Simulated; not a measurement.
A series of calculations on GaSiH7

Part 1: Relaxation

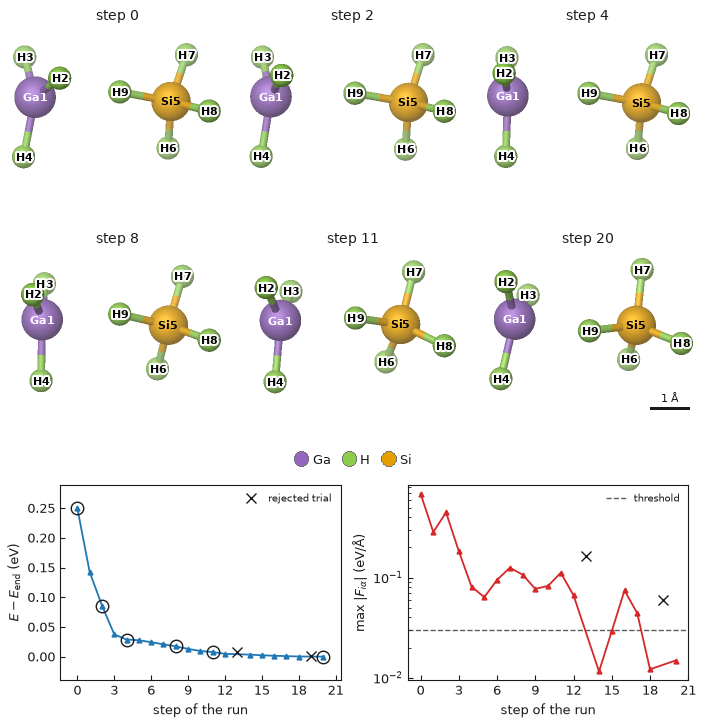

Frames of a relaxation of GaSiH7, marked on the history of the run. A ball-and-stick model, seen at a tilt.

The run was meant to prepare an end point of a later path (reaction) calculation, from a guessed geometry; whether the relaxed structure still is that end point isn't judged here.

Method: RKS PBE/def2-SVP. Set-up: no spin polarisation; force threshold 0.03 eV/Å; at most 50 steps.

### Describe the path.

The atom that moves furthest after the best rigid fit is H3 (0.97 Å). Largest moves by element: H 0.97 Å, Ga 0.25 Å, Si 0.14 Å. Near-neighbour distances that change, for instance: Ga1–Si5 3.526 → 3.172 Å, Ga1–H9 2.222 → 2.033 Å, Si5–H9 1.489 → 1.532 Å, Ga1–H2 1.571 → 1.581 Å. Among the angles between lasting bonds that change: H8–Si5–H9 107.2° → 104.3°, H6–Si5–H7 109.8° → 112.3°. The energy falls by 0.249 eV in 18 accepted moves (20 points after the start). The largest force component goes from 0.69 to 0.015 eV/Å. The line search rejected the trial steps at points 13, 19 of the run, counted from 0. The forces were under the threshold at step 14 (counted from 0), but the run went on from there. The run took 15 s on 2 threads of Intel(R) Xeon(R) 6975P-C (Granite Rapids), on a shared host, peak memory 0.16 GiB. From step 0 to 2: H2 moves most (0.39 Å), energy −0.163 eV. From step 2 to 4: H2 moves most (0.33 Å), energy −0.057 eV. From step 4 to 8: H6 moves most (0.26 Å), energy −0.011 eV. From step 8 to 11: H3 moves most (0.37 Å), energy −0.010 eV. From step 11 to 20: H9 moves most (0.33 Å), energy −0.008 eV.

| step | E − E(0), eV | largest force component, eV/Å | note |
| --- | --- | --- | --- |
| 0 | 0.0000 | 0.6881 |  |
| 1 | -0.1071 | 0.2841 |  |
| 2 | -0.1634 | 0.4468 |  |
| 3 | -0.2120 | 0.1831 |  |
| 4 | -0.2207 | 0.0810 |  |
| 5 | -0.2218 | 0.0637 |  |
| 6 | -0.2251 | 0.0947 |  |
| 7 | -0.2287 | 0.1254 |  |
| 8 | -0.2321 | 0.1070 |  |
| 9 | -0.2364 | 0.0771 |  |
| 10 | -0.2399 | 0.0824 |  |
| 11 | -0.2416 | 0.1116 |  |
| 12 | -0.2447 | 0.0664 |  |
| 13 | -0.2409 | 0.1651 | rejected |
| 14 | -0.2460 | 0.0115 |  |
| 15 | -0.2471 | 0.0291 |  |
| 16 | -0.2480 | 0.0744 |  |
| 17 | -0.2485 | 0.0439 |  |
| 18 | -0.2492 | 0.0121 |  |
| 19 | -0.2489 | 0.0595 | rejected |
| 20 | -0.2494 | 0.0148 |  |

Part 2: Relaxation

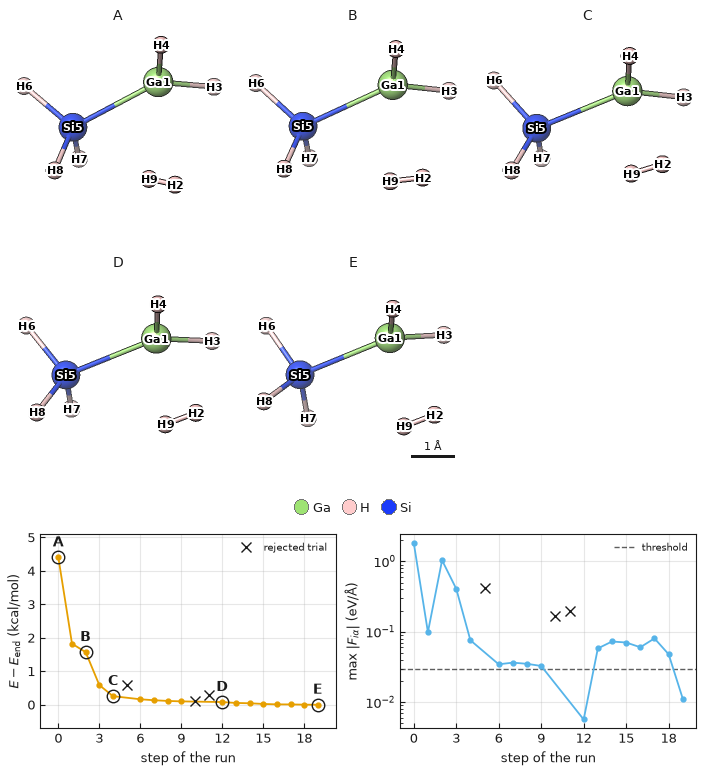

Frames of a relaxation of GaSiH₇, marked on the history of the run. A ball-and-stick model, seen from a free direction.

The run was meant to prepare an end point of a later path (reaction) calculation, from a guessed geometry; whether the relaxed structure still is that end point isn't judged here.

Computed with RKS PBE/def2-SVP.

Input
```yaml
crystal:
  periodic: [false, false, false]
  atoms:
    - { symbol: Ga, position_ang: [0.015395, -0.50666, -0.326668] }
    - { symbol: H, position_ang: [0.069686, 0.265355, 2.326816] }
    - { symbol: H, position_ang: [1.334633, 0.27392, -0.716343] }
    - { symbol: H, position_ang: [-1.375552, 0.183818, -0.637908] }
    - { symbol: Si, position_ang: [0.102243, -2.648184, 0.647106] }
    - { symbol: H, position_ang: [-0.645549, -3.679157, -0.157095] }
    - { symbol: H, position_ang: [1.517806, -3.139748, 0.816776] }
    - { symbol: H, position_ang: [-0.527324, -2.646814, 2.019796] }
    - { symbol: H, position_ang: [0.052561, -0.436829, 2.14002] }
basis:
  gaussian: { orbitals: def2-SVP }
hamiltonian:
  xc: pbe
relax:
  f_tol: 0.03
  max_steps: 50
```

Run as
```bash
dft run input.yaml --threads 2 --pin off --max-ram 3072MiB --backend cpu --events-out ev --progress --plain --runs-dir out
```

> What happens along the run?

H2 moves most after the best rigid fit: 0.74 Å. Largest moves by element: H 0.74 Å, Ga 0.28 Å, Si 0.19 Å. Near-neighbour distances that change, for instance: Ga1–H2 2.764 → 2.260 Å, Ga1–H9 2.468 → 2.232 Å, Ga1–Si5 2.354 → 2.427 Å, H2–H9 0.727 → 0.780 Å. Bond angles that change, for instance: Ga1–Si5–H6 112.5° → 108.4°. Among other motions, groups turn about Ga1–Si5 by about 30°. The energy falls by 4.40 kcal/mol in 16 accepted moves (19 points after the start). The largest force component goes from 1.8 to 0.011 eV/Å. The line search rejected the trial steps at points 5, 10, 11 of the run, counted from 0. The forces were under the threshold at step 12 (counted from 0), but the run went on from there. Cost: 15 s on 2 threads of Intel(R) Xeon(R) 6975P-C (Granite Rapids), on a shared host, peak memory 0.16 GiB. From step 0 to 2: H2 moves most (0.34 Å), energy −2.83 kcal/mol. From step 2 to 4: H2 moves most (0.34 Å), energy −1.32 kcal/mol. From step 4 to 12: H8 moves most (0.15 Å), energy −0.18 kcal/mol. From step 12 to 19: H8 moves most (0.31 Å), energy −0.08 kcal/mol.

Limits of the set-up: the start holds two separate molecules, 2.3 Å apart at their closest, whose relative position is a soft coordinate and is computed without a dispersion correction.

Part 3: Path

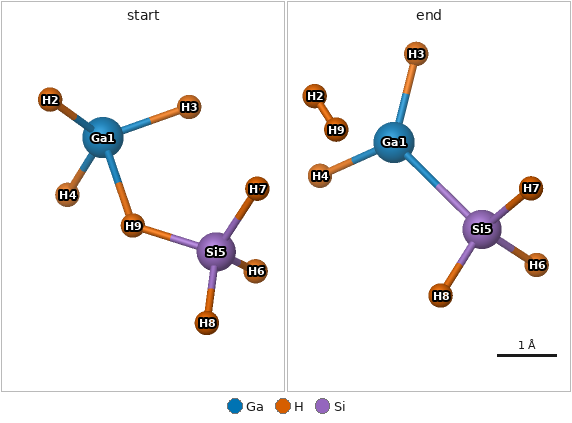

The two relaxed end points of a path for GaSiH7. Style: ball-and-stick. Shown from a free direction.

Computed with an electronic-structure code, RKS PBE/def2-SVP.

Set-up: 5 movable images; climbing image; force threshold 0.05 eV/Å; iteration limit 60.

Start:
```xyz
9

Ga   -0.0352    0.2642    0.1348
H     0.4465    1.1406    1.3593
H     1.0466   -0.4806   -0.7566
H    -1.5357    0.3136   -0.3618
Si    0.1471   -2.7432    1.1256
H    -0.2883   -3.2099   -0.2283
H     1.6370   -2.7357    1.2706
H    -0.4966   -3.5607    2.2093
H    -0.3776   -1.3226    1.3596
```

End:
```xyz
9

Ga   -0.1534   -0.5929   -0.1247
H     0.2654    0.7962    1.6078
H     1.0636    0.1582   -0.8069
H    -1.6010    0.0407   -0.2329
Si    0.1423   -2.8209    0.7922
H    -0.1499   -3.8279   -0.2953
H     1.5490   -3.0743    1.2746
H    -0.7977   -3.1153    1.9357
H     0.2255    0.1018    1.9619
```

Predict the minimum-energy path and its barrier.

The highest point, image 3, lies 22.3 kcal/mol above the start and 20.9 kcal/mol above the end; the end is at +1.3 kcal/mol relative to the start. Breaking: Ga1–H2 (1.58 → 1.72 at the top → 2.26 Å), Si5–H9 (1.53 → 1.92 at the top → 3.15 Å). Forming: Ga1–Si5 (3.17 → 2.64 at the top → 2.43 Å), H2–H9 (2.60 → 1.17 at the top → 0.78 Å). The band converged in 23 iterations. The largest component of the band force went from 1.9 to 0.039 eV/Å. The climbing image converged on the top of the path. Its vibrational analysis gives one imaginary mode (1067i cm⁻¹), as a transition state must have.

Energies of the converged images:

| image | path (Å) | E (kcal/mol) |
| --- | --- | --- |
| 0 | 0.00 | 0.0 |
| 1 | 0.73 | 0.2 |
| 2 | 1.46 | 4.2 |
| 3 | 2.19 | 22.3 |
| 4 | 2.67 | 9.9 |
| 5 | 3.15 | 2.4 |
| 6 | 3.63 | 1.3 |

The geometry at the top of the path:

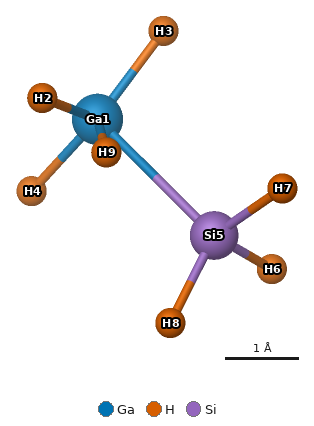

The run took 73 s on 2 threads of Intel(R) Xeon(R) 6975P-C (Granite Rapids), with other jobs on the host, peak memory 0.16 GiB.
